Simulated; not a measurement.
# Relaxing random alloy of the hcp Co-W line, x = 0.0312 (64 atoms), part 2 of 4

Aim: bring random alloy of the hcp Co-W line, x = 0.0312 (64 atoms) to a nearby minimum of the energy and see what moves.

Kohn-Sham DFT, PBE, PAW (set soft_2), plane waves.

The cell: 62 Co and 2 W. The host structure and its lattice constant were typed by rule, without a check against the phase diagram. The levels lack spin–orbit coupling.

So far. Step 2 (Single point at the start): The r.m.s. force component of 0.29 eV/Å sets the starting point.

## 3. Cell and atoms relaxed

The cell is relaxed with the atoms, since the starting lattice needn't suit this functional.

Contents of input.yaml:

```yaml
crystal:
  lattice:
    - [9.99596, 0.0, 0.0]
    - [-4.99798, 8.65676, 0.0]
    - [0.0, 0.0, 8.11394]
  atoms:
    [... the 64 atom lines of step 2 ...]
magnetization:
  spin_polarized: true
kpoints:
  mp_grid: { grid: [2, 2, 2] }
hamiltonian:
  xc: pbe
scf:
  occupations: { method: fermi_dirac, width: 0.1 }
  lower_state_search: "off"
output:
  forces: true
relax:
  f_tol: 0.04
  max_steps: 150
  cell: {}
```

Run with:

```sh
$ dft run input.yaml --threads 6 --pin off --max-ram 76800MiB --backend cuda --events-out ev --progress --plain --runs-dir out
```

Numbers of over 12 decimals in the logs are rounded to 6 here.

What it wrote:

```text
[...]
GPU FFT provider: cuFFT
GPU libraries: cuBLAS 13.8.2, cuFFT 12.4.0, cuSOLVER 12.3.4
Crystal: 64 atoms, lattice volume = 702.121 Å³
Basis set: ecut = 420 eV, 13719 PW (Γ), exchange–correlation on 144×144×120 points (8 copies of the dense FFT grid, shifted against one another)
Bands: 713, of which v1, the nominal top of the filled ones, is band 541 counted from 1 (540 counted from 0)
Symmetry: 1 space group operations
[...]
k-points: 8
[...]
Starting moments: Σ|m| = 105.4 μB on 62 of 64 sites
[...]
GPU buffer pool allocated for 311040 grid points (all kernels)
[...]
SCF iter   1: F=—  HF=-338600.269501 eV  |F-HF|=—  |Δ(HF+E_count)|=         —  Δρ=7.18e-2 (↑4.07e-2 ↓7.18e-2)  dr2=2.43e2  dr2_m=5.26e0  M=90.574 μB ∫|m|=93.800 μB  β_m=0.30  ethr=3.10e-3  ⟨swp⟩=4.0  Hψ=33659  notcnv=0  defer=755
[...]
SCF iter  29: F=-338590.699937 eV  HF=-338590.699937 eV  |F-HF|=6.99e-8  |Δ(HF+E_count)|=   4.40e-8  Δρ=2.83e-6 (↑1.51e-6 ↓2.83e-6)  dr2=8.73e-8  dr2_m=1.19e-8  M=92.189 μB ∫|m|=104.004 μB  ethr=9.24e-12  ⟨swp⟩=2.0  Hψ=29917  notcnv=0
SCF 1 converged in 29 iterations: F = -338590.699937 eV  dr2 = 8.73e-8
[...]
relax step   1: F+E_penalty+E_count = -338590.69993732 eV  Δ(F+E_penalty+E_count) = +0.000e0 eV  max|allowed force component| = 1.050e0 eV/Å  Δτ_max = 0.0000 Å  P = +0.800 GPa  Ω = 702.121 Å³  (29 SCF iters, dr2 threshold 1.00e-7 eV, accepted)
[...]
relax step   2: F+E_penalty+E_count = -338591.10964454 eV  Δ(F+E_penalty+E_count) = -4.097e-1 eV  max|allowed force component| = 5.645e-1 eV/Å  Δτ_max = 0.0352 Å  P = +0.071 GPa  Ω = 703.022 Å³  energy of the carried Pulay correction = -9.889e-4 eV  (16 SCF iters, dr2 threshold 6.40e-6 eV, accepted)
[...]
relax step   3: F+E_penalty+E_count = -338591.36262762 eV  Δ(F+E_penalty+E_count) = -2.530e-1 eV  max|allowed force component| = 1.945e-2 eV/Å  Δτ_max = 0.0543 Å  P = -0.007 GPa  Ω = 702.142 Å³  energy of the carried Pulay correction = -2.319e-5 eV  (16 SCF iters, dr2 threshold 6.40e-6 eV, accepted)
[...]
relax step   4: F+E_penalty+E_count = -338591.36200166 eV  Δ(F+E_penalty+E_count) = +6.260e-4 eV  max|allowed force component| = 1.940e-2 eV/Å  Δτ_max = 0.0000 Å  P = -0.005 GPa  Ω = 702.142 Å³  stress off target by 3.59e-2 GPa  SCF on the basis re-selected at this cell (its energy is not comparable with the rows above)  (14 SCF iters)
basis re-selected at this cell: Δ(F+E_penalty+E_count) = +6.260e-4 eV, ΔP = +0.002 GPa vs the last step (what re-selecting the basis moved, of the pressure what is left beyond the Pulay correction that the steps carried, after the strain that the cell walked since its last selection, [...]
SCF converged after 14 iterations
Magnetization: 92.0496 μB (587.0248 up, 494.9752 down)
Absolute magnetization: 104.1109 μB (∫|ρ↑−ρ↓|, with the PAW one-centre terms)
[...]
Per-site moments (μB) at R_I (Å): [(1.661247, 1.014086), (1.449455, 1.015476), (1.449915, 1.015614), (1.661088, 1.013868), (1.426744, 1.013307), [...]
Free energy (F): -338591.362002 eV
[...]
Internal energy: -338589.353149 eV  (E = F + TS)
E sigma→0 (E₀):  -338590.357575 eV
Entropy (-TS):   -2.008852 eV (-31.388 meV/atom)
Fermi energy:    18.940061 eV
[...]
--- Forces (eV/Å), atoms counted from 1 ---
  atom   1  Co    -0.00897733     0.00095639    -0.00436731
  atom   2  Co    -0.00316535     0.00543297     0.00423722
  atom   3  Co    -0.00304308    -0.00201612    -0.00096148
  atom   4  Co     0.00514023    -0.00001731     0.01287991
  atom   5  Co     0.00260096    -0.00878067     0.00273536
  atom   6  Co     0.00252153    -0.00997658    -0.00508728
  atom   7  Co    -0.00024397    -0.00764823    -0.01084731
  atom   8  Co     0.00137022    -0.00275310     0.00371348
  atom   9  Co    -0.00431588    -0.00006034     0.00124210
  atom  10  Co     0.00359839     0.01147410    -0.00444924
  atom  11  Co     0.00455592    -0.00596186     0.00069886
  atom  12  Co    -0.00161772     0.00577692    -0.00082811
  atom  13  Co    -0.00540551     0.00201095    -0.00055364
  atom  14  Co     0.00178991     0.00148488     0.01940207
[...]
atom  63  Co     0.00160329    -0.00391927    -0.00572128
  atom  64  Co    -0.00587224     0.00145799     0.00401836
  max |Σ_I F_I| component: 1.39e-6 eV/Å
--- Stress (GPa, compression-positive) ---
        0.002650       0.014348      -0.017170
        0.014348      -0.027893       0.003630
       -0.017170       0.003630       0.009898
  P = ⅓ Tr σ = -0.0051 GPa (-0.051 kbar)
--- Band table (eV; the first three rows and the last of 16) ---
[...]
--- Relaxed structure (3 steps of the walk, 3 accepted, 1 SCFs on fresh bases) ---
  F+E_penalty+E_count = -338591.36200166 eV   max|allowed force component| = 1.940e-2 eV/Å   (the final SCF, on the basis selected at the relaxed cell)
  cell:  # Å, volume = 702.1417 Å³
    - [10.020802, -0.000771531, 0.000846972]
    - [-5.011069, 8.676468, -0.00108334]
    - [0.000687505, -0.000618477, 8.076043]
  atoms:
    - { symbol: Co, position: [-0.000605469, 1.001720, 1.000986] }
    - { symbol: Co, position: [0.087795, 0.166478, 0.251045] }
    - { symbol: Co, position: [-0.003818, 1.000720, 0.499003] }
    - { symbol: Co, position: [0.084497, 0.165563, 0.748967] }
[...]
- { symbol: Co, position: [0.833986, 0.916227, 0.750280] }
```

Run time: 29 s. Hardware: 1 × NVIDIA H100 80GB HBM3 with 6 threads of AMD EPYC 7R13 (Zen 3), shared host; peak memory 1.7 GiB; 1.8 min of CPU time.

That memory is the host's; the program planned up to 21.7 GiB on the GPU.

The program notes that the band table was not solved further than the SCF left it.

The steps of the relaxation:

| step | energy less that of the first step (eV) | largest force component (eV/Å) | pressure (GPa) | volume (Å³) |
| --- | --- | --- | --- | --- |
| 1 | 0.0000 | 1.0499 | 0.80 | 702.12 |
| 2 | -0.4097 | 0.5645 | 0.07 | 703.02 |
| 3 | -0.6627 | 0.0195 | -0.01 | 702.14 |
| 4* | -0.6621 | 0.0194 | -0.01 | 702.14 |

Relaxation steps marked * repeat the geometry before them on a plane-wave basis chosen anew for their cell, so energy and pressure can jump there.

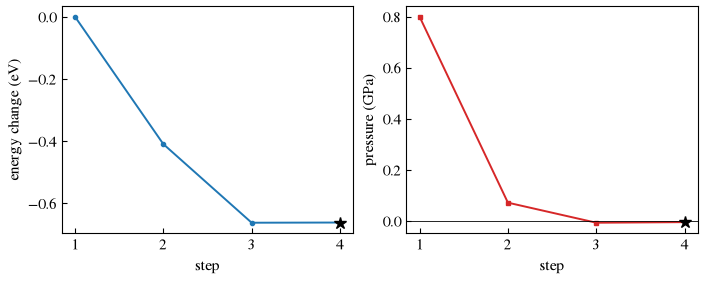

Energy and pressure along the relaxation. Stars mark steps on a basis chosen anew.

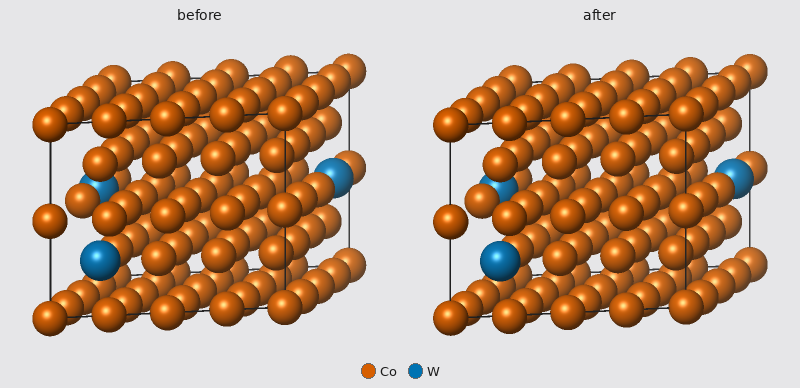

The structure before and after the relaxation, drawn at the same scale.

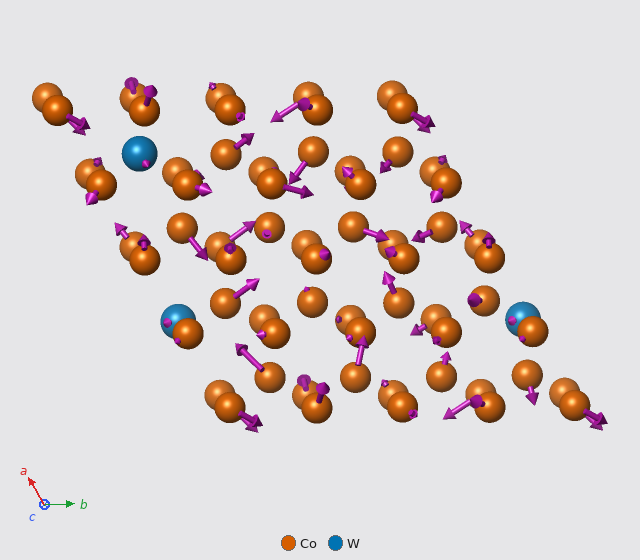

Displacements in the relaxation, exaggerated, measured against the changing cell; the longest in the cell stands for 0.09 Å. Drawn is a slice 4 Å thick, seen along the normal of the ab plane.

| cell as run | before | after | change |
| --- | --- | --- | --- |
| a (Å) | 9.996 | 10.021 | +0.2 % |
| b (Å) | 9.996 | 10.020 | +0.2 % |
| c (Å) | 8.114 | 8.076 | -0.5 % |
| α (°) | 90.00 | 90.01 | +0.0 % |
| γ (°) | 120.00 | 120.01 | +0.0 % |
| volume (Å³/atom) | 10.97 | 10.97 | +0.0 % |

The atoms that moved most (Å, as changes of fractional coordinates times the final cell):

| atom | dx | dy | dz | length |
| --- | --- | --- | --- | --- |
| Co2 | 0.067 | -0.019 | 0.054 | 0.088 |
| Co3 | -0.077 | 0.022 | -0.014 | 0.081 |
| Co5 | 0.033 | 0.028 | -0.053 | 0.068 |
| Co18 | 0.009 | 0.060 | -0.026 | 0.066 |
| Co15 | -0.003 | -0.065 | 0.001 | 0.065 |
| Co57 | -0.046 | 0.044 | 0.012 | 0.065 |
| Co39 | 0.006 | 0.064 | 0.004 | 0.064 |
| Co6 | 0.044 | 0.041 | 0.018 | 0.063 |

The relaxation changed the energy by -10.3 meV/atom, and atoms moved by 0.043 Å r.m.s., 0.088 Å at most.

## 4. Local order after relaxation

Bonds before and after, by the cutoffs listed below:

| pair | bonds before | bonds after | mean before (Å) | mean after (Å) | spread before (Å) | spread after (Å) |
| --- | --- | --- | --- | --- | --- | --- |
| Co-Co | 360 | 360 | 2.495 | 2.492 | 0.027 | 0.024 |
| Co-W | 24 | 24 | 2.493 | 2.536 | 0.020 | 0.010 |

Density 9.51 g/cm³, 10.97 Å³ an atom.

g(r), total and by pair (bins of 0.2 Å):

| r (Å) | total | Co-Co | Co-W | W-W |
| --- | --- | --- | --- | --- |
| 2.40 | 5.70 | 6.05 | 0.00 | 0.00 |
| 2.60 | 2.73 | 2.36 | 8.50 | 0.00 |
| 2.80 | 0.00 | 0.00 | 0.00 | 0.00 |
| 3.00 | 0.00 | 0.00 | 0.00 | 0.00 |
| 3.20 | 0.00 | 0.00 | 0.00 | 0.00 |
| 3.40 | 0.28 | 0.25 | 0.74 | 0.00 |
| 3.60 | 1.82 | 1.85 | 1.45 | 0.00 |
| 3.80 | 0.00 | 0.00 | 0.00 | 0.00 |
| 4.00 | 0.51 | 0.50 | 0.56 | 0.00 |
| 4.20 | 0.42 | 0.45 | 0.00 | 0.00 |
| 4.40 | 3.80 | 3.77 | 4.33 | 0.00 |
| 4.60 | 0.00 | 0.00 | 0.00 | 0.00 |
| 4.80 | 2.32 | 2.32 | 2.37 | 0.00 |
| 5.00 | 1.04 | 1.04 | 1.07 | 0.00 |
| 5.20 | 0.00 | 0.00 | 0.00 | 0.00 |
| 5.40 | 0.00 | 0.00 | 0.00 | 0.00 |
| 5.60 | 1.68 | 1.68 | 1.44 | 9.00 |
| 5.80 | 0.18 | 0.18 | 0.26 | 0.00 |
| 6.00 | 1.43 | 1.44 | 1.28 | 0.00 |
| 6.20 | 1.25 | 1.25 | 1.42 | 0.00 |
| 6.40 | 1.27 | 1.26 | 1.30 | 0.00 |
| 6.60 | 2.50 | 2.50 | 2.46 | 0.00 |
| 6.80 | 0.47 | 0.46 | 0.60 | 0.00 |
| 7.00 | 0.01 | 0.01 | 0.00 | 0.00 |
| 7.20 | 1.01 | 1.01 | 1.05 | 0.00 |
| 7.40 | 0.26 | 0.24 | 0.48 | 0.00 |
| 7.60 | 0.68 | 0.69 | 0.40 | 2.46 |
| 7.80 | 1.98 | 2.00 | 1.79 | 0.00 |

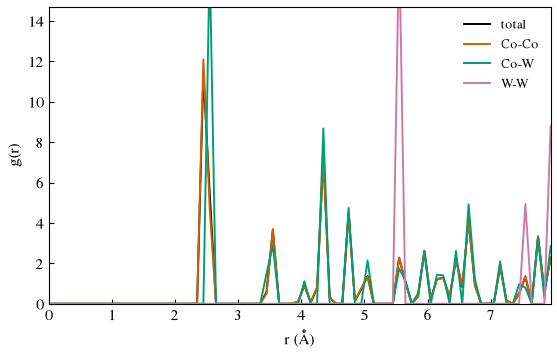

Pair distribution functions, with peaks cut at 14.

Neighbours by pair of elements; one cutoff, the widest of the pairs' first minima of g(r), serves all pairs of this metal:

| pair A-B | cutoff (Å) | bonds | mean length (Å) | spread (Å) | shortest (Å) | B about A | A about B |
| --- | --- | --- | --- | --- | --- | --- | --- |
| Co-Co | 2.93 | 360 | 2.49 | 0.024 | 2.45 | 11.6 | 11.6 |
| Co-W | 2.93 | 24 | 2.54 | 0.01 | 2.52 | 0.387 | 12 |

How many atoms have how many bonded neighbours:

| element | mean | 12 |
| --- | --- | --- |
| Co | 12 | 62 |
| W | 12 | 2 |

By these cutoffs all Co atoms have 12 and all W atoms have 12 bonded neighbours.

(Continued in part 3 of 4.)

[Logs are printed without paths, hosts, clocks, repeated set-up lines and the standing remarks that a program may print on its own settings, such as how far it seeks lower states.]

[Hosts, paths, dates, database ids (printed as entryN), source tags and the programs' standing remarks are cut or masked in the printed files.]
